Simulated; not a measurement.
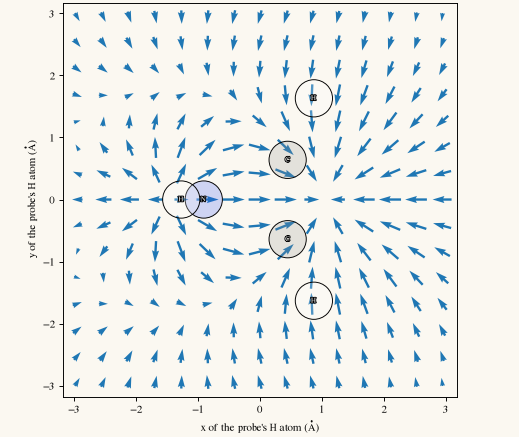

C₂H₃N (SMILES C1=CN1) with the probe H2O. The probe is moved over a plane parallel to the molecule's main plane, 2.66 Å above it. Coordinates scanned: (1) x of the probe's H atom; (2) y of the probe's H atom. Nothing is relaxed (molecule and probe rigid, the probe upright with H nearest the plane). The scan uses a 15 × 15 grid; 120 points were computed and 105 follow by symmetry. Points are written as (first, second). Theory: RKS PBE0-D4/def2-SVPD.

In the figure: arrows along the force (downhill), their lengths compressed, labelled circles for the molecule's atoms, projected on the plane.

Q: The arrows alone are given. Where is the energy lowest?

A: The arrows converge at about (1.05 Å, 0.00 Å) (read from the interpolated surface).

The energy map of the same scan:

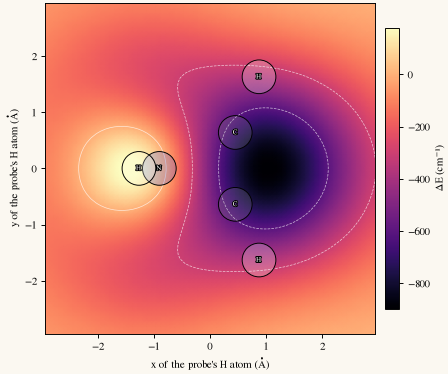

Energies are in cm⁻¹, from molecule and probe far apart, each relaxed in its own basis (no counterpoise correction); between grid points the surface is interpolated.

Run time: the run behind this (9 atoms in its input) took 7.2 min of wall time on one thread of Arm Neoverse V1. Command: `dft run input.yaml --threads 1 --pin off --max-ram 2560MiB --backend cpu --events-out ev --progress --plain --runs-dir out`. The host was shared, so the time is rough. The program was a development build.
